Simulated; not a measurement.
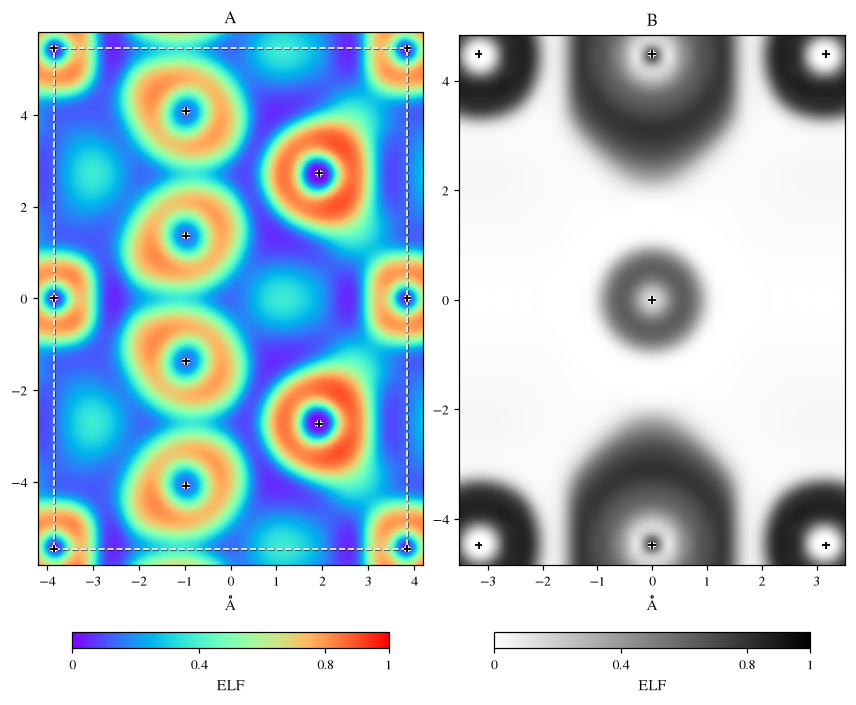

The ELF of 2 systems, each on a plane through atoms (crosses mark nuclei in the plane).

Method: DFT, r2SCAN+rVV10, plane waves, PAW.

System 1: NaSrI3, the (11̄0) plane of the conventional cell. Space group Pm-3m; a cell that goes back to a database of computed crystals (as listed there, or changed since), not necessarily the ambient phase; started from the KZnF3-221 prototype, which need not be the ambient phase.

System 2: NbBSe4, the (110) plane of the conventional cell. Space group F-43m; a cell that goes back to a database of computed crystals (as listed there, or changed since), not necessarily the ambient phase; started from the NdInCu4-216 prototype, which need not be the ambient phase.

```xyz
24
Lattice="7.7117 0.0000 0.0000 0.0000 0.0000 -7.7117 0.0000 7.7117 0.0000" Properties=species:S:1:pos:R:3 pbc="T T T"
Nb    1.9279    1.9279   -5.7837
Nb    5.7837    5.7837   -5.7837
Nb    5.7837    1.9279   -1.9279
Nb    1.9279    5.7837   -1.9279
B     3.8558    0.0000   -3.8558
B     0.0000    3.8558   -3.8558
B     0.0000    0.0000    0.0000
B     3.8558    3.8558    0.0000
Se    4.8135    0.9576   -6.7540
Se    0.9576    4.8135   -6.7540
Se    0.9576    0.9576   -2.8982
Se    4.8135    4.8135   -2.8982
Se    6.7540    2.8982   -6.7540
Se    2.8982    6.7540   -6.7540
Se    2.8982    2.8982   -2.8982
Se    6.7540    6.7540   -2.8982
Se    6.7540    0.9576   -4.8135
Se    2.8982    4.8135   -4.8135
Se    2.8982    0.9576   -0.9576
Se    6.7540    4.8135   -0.9576
Se    4.8135    2.8982   -4.8135
Se    0.9576    6.7540   -4.8135
Se    0.9576    2.8982   -0.9576
Se    4.8135    6.7540   -0.9576
```

Q: Which map belongs to which system?

A: Panel A is system 2, NbBSe4: the plane holds Nb, B and Se. Se–Se (2.71 Å): the ELF is about 0.35 at the midpoint. Panel B is system 1, NaSrI3: the plane holds Na, Sr and I. Sr–I (3.17 Å): the ELF peaks at about 0.80 in the valence shell of I, 1.3 Å from its nucleus, and drops to about 0.10 between the two atoms: a largely ionic contact.

Of two timed runs behind this (r2SCAN+rVV10 relaxation; inputs of 5 to 6 atoms), the shorter took 40 s of wall time and the longer 53 s, on 2 threads of Arm Neoverse V1 or Arm Neoverse V2. Launch command: `dft run input.yaml --threads 2 --pin off --max-ram 2211MiB --backend cpu --events-out ev --progress --plain --runs-dir out`. The hosts were shared, and the program was a development build.
